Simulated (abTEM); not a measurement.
# Atom columns of Sr₃SnO along [001]: a STEM simulation

Sr₃SnO (space group Pm3̄m, No. 221), with a = 5.181 Å. Multislice simulation (abTEM) with 200 keV electrons focused to a probe of 21 mrad half-angle, through 31 Å of crystal along [001], averaged over 2 snapshots of vibrating atoms. The potential is that of free atoms plus the change by bonding from a PBE density from GPAW (a 550 eV cutoff and 5 × 5 × 5 k-points). The annular bright-field detector collects from 10 to 21 mrad.

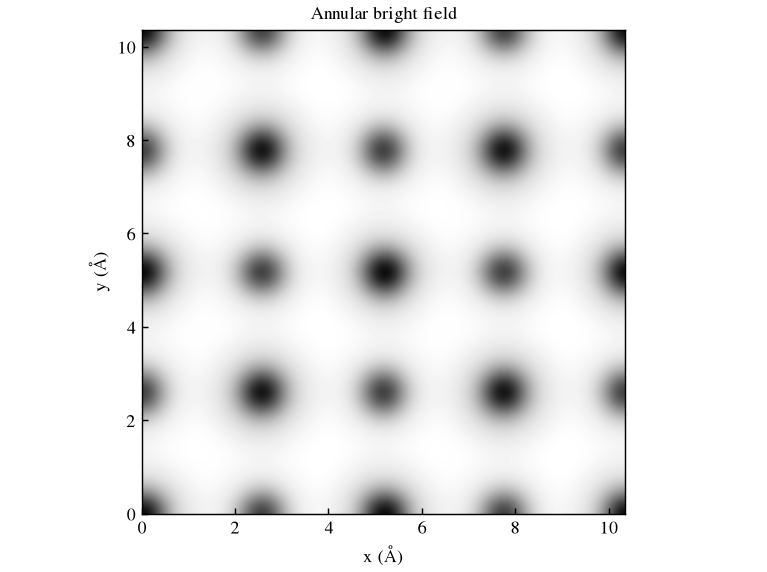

In the annular bright field atoms are dark: the Sn column lies about 44 % under the open gap, Sr/O about 43 % and Sr about 35 %. In the length of one repeat the Sr/O column holds two atoms and the Sn column one.

The run (abTEM, STEM image, Sr3SnO) took 35 s on 1 thread of Arm Neoverse N1, shared host.
